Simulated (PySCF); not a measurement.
## CHF2: one change and its effect

System: CHF2, charge +1, multiplicity 3.
Method of run A: UKS PBE-D4/def2-SVP (PySCF 2.14.0).

The geometry comes from this level: PBE0-D4/def2-TZVPP. Text and figures count atoms from 1; the logs count them from 0 in places.

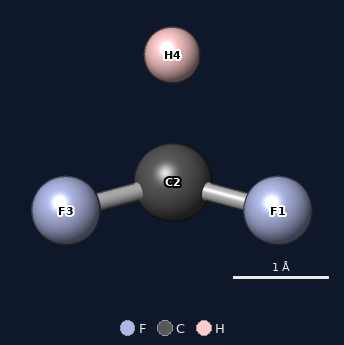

The structure (ball-and-stick view, seen on its broad side; atoms are numbered from 1 in the order of the input).

### Input, run A
```python
import json, numpy as np
from pyscf import gto, scf, dft, mp, cc, lib
mol = gto.M(atom="""
F     -1.134848    -0.184438     0.025103
C     -0.020010     0.240572     0.444939
F      1.096966    -0.191925     0.038698
H     -0.011704     1.421940    -0.295001
""", basis='def2-SVP', charge=1, spin=2, verbose=3, max_memory=7000)
def mean_field(mol):
    mf = dft.UKS(mol, xc='pbe').density_fit()
    mf.grids.level = 3
    mf.disp = "d4"
    mf.conv_tol = 1e-9; mf.chkfile = None; mf.max_cycle = 100
    return mf
last = {}
def solved(mol):
    mf = mean_field(mol); mf.kernel(last.get('dm'))
    if not mf.converged: mf = mf.newton().run(mf.mo_coeff, mf.mo_occ).undo_soscf()
    for _ in range(2 if mol.verbose or not last else 0):   # follow an internal instability downhill
        mo, _, stable, _ = mf.stability(return_status=True)
        if stable: break
        mf.kernel(mf.make_rdm1(mo, mf.mo_occ))
        if not mf.converged: mf = mf.newton().run(mf.mo_coeff, mf.mo_occ).undo_soscf()
    assert mf.converged
    last['dm'] = mf.make_rdm1()
    return mf
out = {}
def energy(mol, gradient=False):
    mf = out['mf'] = solved(mol)
    e = mf.e_tot
    out.update(e=e, ref=mf.e_tot)
    if not gradient: return e
    return e, mf.nuc_grad_method().kernel()
print('Total energy: %.8f Eh' % energy(mol))
mf = out.pop('mf')
out['s2'] = mf.spin_square()[0]
out['dipole'] = mf.dip_moment(unit='Debye').tolist()
out['x'] = mol.atom_coords(unit='angstrom').tolist()
json.dump(out, open('result.json', 'w'))
```

Command:
```bash
OMP_NUM_THREADS=4 python input.py
```

Hardware: 4 threads of AMD EPYC (Zen 3), 189 GiB of memory available, shared host.

### Output (run A)
```
WARN: HOMO -0.168831916812505 >= LUMO -0.31369387711919
WARN: HOMO -0.593758614160457 >= LUMO -0.633388545646383
WARN: HOMO -0.559705745419241 >= LUMO -0.628747547014633
WARN: HOMO -0.537643286951932 >= LUMO -0.600050304937635
WARN: HOMO -0.543370929913848 >= LUMO -0.600430647144575
WARN: HOMO -0.542127611181414 >= LUMO -0.600222203409944
WARN: HOMO -0.542193278049214 >= LUMO -0.600060995328157
WARN: HOMO -0.542240895197056 >= LUMO -0.600075469963091
WARN: HOMO -0.54227090625301 >= LUMO -0.600087105286378
WARN: HOMO -0.542271751634015 >= LUMO -0.600083415559967
WARN: HOMO -0.542271966343038 >= LUMO -0.600083908897647
converged SCF energy = -237.396746823555  <S^2> = 2.0021817  2S+1 = 3.0014541
<class 'pyscf.df.df_jk.DFUKS'> wavefunction is stable in the internal stability analysis
Total energy: -237.39674682 Eh
WARN: System has nonzero charge 1; the dipole moment is origin-dependent.
Location of origin: [0. 0. 0.]
Dipole moment(X, Y, Z, Debye): -0.08119,  2.30370,  0.27423
```

The input of run B differs as follows (lines with − go, lines with + come):
```diff
-    mf = dft.UKS(mol, xc='pbe').density_fit()
+    mf = dft.UKS(mol, xc='pbe0').density_fit()
```

Predict how the results change.

The total energies belong to different methods, so their difference says nothing on which is more stable or more accurate. The functional changes from PBE to PBE0. On the same kind of shared host run B took about 0.42 times as long.

### Output (run B)
```
WARN: HOMO -0.16215403181548 >= LUMO -0.33527963780853
converged SCF energy = -237.383083057385  <S^2> = 2.0040319  2S+1 = 3.0026868
<class 'pyscf.df.df_jk.DFUKS'> wavefunction is stable in the internal stability analysis
Total energy: -237.38308306 Eh
WARN: System has nonzero charge 1; the dipole moment is origin-dependent.
Location of origin: [0. 0. 0.]
Dipole moment(X, Y, Z, Debye): -0.08096,  2.58146,  0.38682
```

### The two runs side by side

| quantity | run A | run B |
| --- | --- | --- |
| outcome | converged | converged |
| total energy (hartree) | −237.396747 | −237.383083 |
| ⟨S²⟩ | 2.002 | 2.004 |
| wall time (shared host) | 36 s | 15 s |
